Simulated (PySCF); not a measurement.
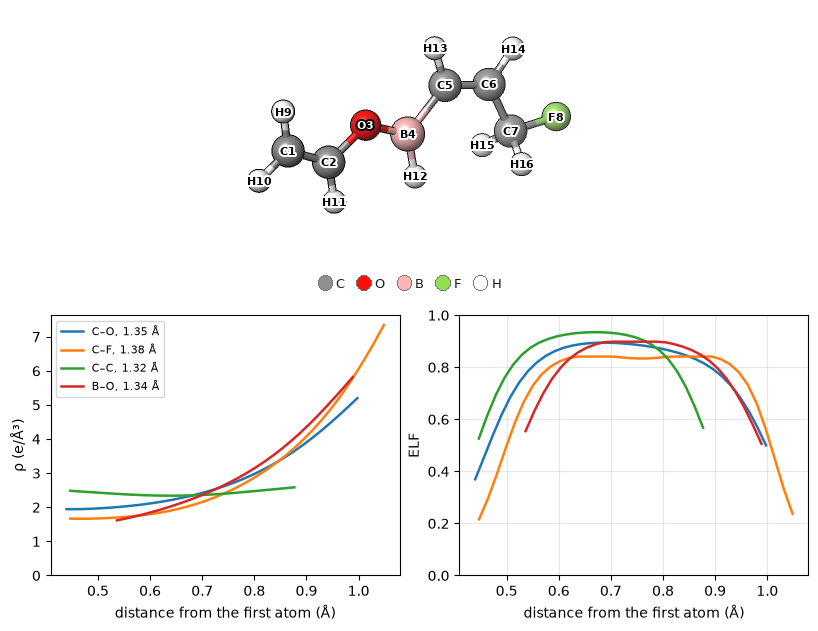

*C₅H₈BFO (SMILES C=COB/C=C\CF). Electron density and ELF along straight lines between neighbouring atoms. The curves leave out the atomic cores. The structure is drawn too.*

Geometry: GFN2-xTB.

Method: PBE0/pcSseg-1, SCF density, gas phase, non-relativistic (PySCF).

```tsv
atom	x (Å)	y (Å)	z (Å)
C	3.7195	0.2669	-0.7181
C	2.4975	-0.2413	-0.7202
O	1.4583	0.3911	-0.1288
B	0.1992	-0.0682	-0.0941
C	-0.8357	0.8305	0.6447
C	-2.1358	0.5830	0.8071
C	-2.8536	-0.6276	0.3012
F	-4.1855	-0.5726	0.6389
H	3.9294	1.2088	-0.2426
H	4.5334	-0.2484	-1.1919
H	2.2670	-1.1915	-1.1956
H	-0.0885	-1.0980	-0.6008
H	-0.4637	1.7540	1.0721
H	-2.7818	1.2716	1.3384
H	-2.4570	-1.5495	0.7410
H	-2.8105	-0.6998	-0.7913
```

Question: Compare the contacts.

Answer: C–O (1.35 Å): ρ at the midpoint is about 2.3 e/Å³, with its minimum of 1.9 e/Å³ about 0.5 Å from C; the ELF peaks at about 0.90 between the atoms, as expected for a shared but strongly polarised pair.
C–F (1.38 Å): ρ is about 2.1 e/Å³ halfway, with its minimum of 1.7 e/Å³ about 0.5 Å from C; the ELF peaks at about 0.85 between the atoms; a polar covalent bond.
C–C (1.32 Å): the density is about 2.3 e/Å³ at the midpoint; the ELF peaks at about 0.95 between the atoms (a multiple bond).
B–O (1.34 Å): ρ is about 2.2 e/Å³ halfway; the ELF peaks at about 0.90 between the atoms: a polar covalent bond.

The PBE0/pcSseg-1 NMR shielding run behind this (16 atoms in its input) took 90 s (wall time) on one thread of Intel Xeon at 2.5 GHz, with a peak memory of 0.78 GiB. The host was shared with other jobs, which can slow a run.
